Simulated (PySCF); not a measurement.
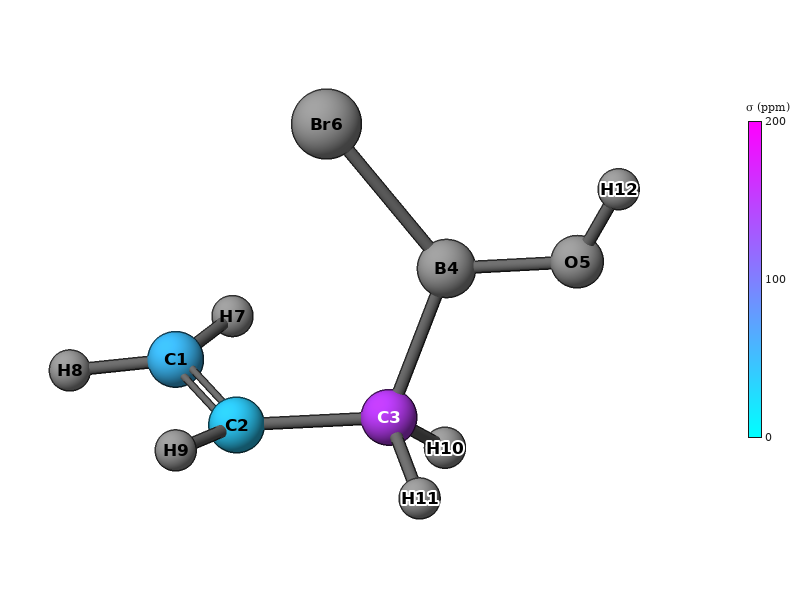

Atoms are coloured by their isotropic NMR shieldings (C only, the others grey). Geometry: a frame of a GFN2-xTB molecular-dynamics simulation, not a minimum. Level of theory: GIAO PBE0/pcSseg-1 NMR shielding, non-relativistic, gas phase (PySCF 2.14.0).

List the isotropic NMR shieldings of the C atoms.

```
atom  σ (ppm)
  C1     49.8
  C2     36.8
  C3    151.4
```

The PBE0/pcSseg-1 NMR shielding run behind this (12 atoms in its input) took 47 s on one thread (processor not recorded).
